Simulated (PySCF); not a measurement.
Molecule: C₆H₄FNO₂, SMILES O=[N+]([O-])c1ccccc1F.

Simulated rotational absorption lines between 2 and 8 GHz at 2 K: rigid rotor with the equilibrium constants and dipole of one optimised conformer (PBE0-D3(BJ)/def2-SVP, PySCF 2.14.0), commonest isotopes; no centrifugal distortion, hyperfine structure, internal rotation or nuclear-spin weights; lines within 1 MHz of each other are summed.

What are the rotational constants, and what kind of rotor is it?

Answer. Rotational constants A, B, C = 2.317, 1.278, 0.8265 GHz; Ray's κ = −0.39, an asymmetric top on the prolate side.

Which dipole components drive the lines?

Answer.
|μa|, |μb|, |μc| = 4.93, 0.84, 0.03 D; a-type lines carry 95 % of the intensity in this range.

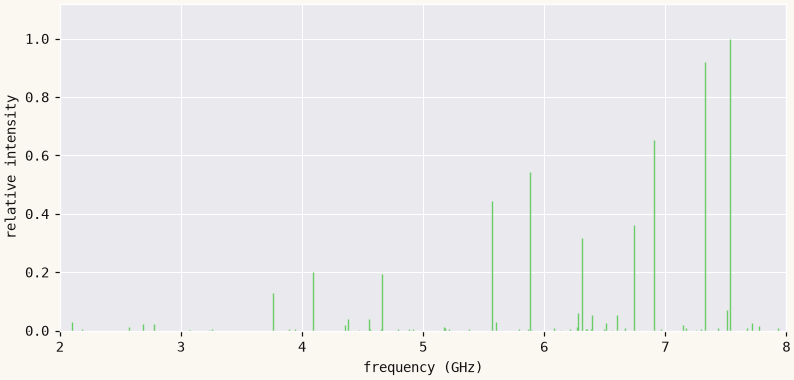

Caveats: coarse grid, loose stop and no frequency check, small forces are noise and the end may be a saddle.

Run time: the PBE0-D3(BJ)/def2-SVP geometry optimisation behind this (14 atoms in its input) took 2.2 min of wall time on one thread of Arm Neoverse V2, with a peak memory of 0.64 GiB. The host was shared, so the time is rough.
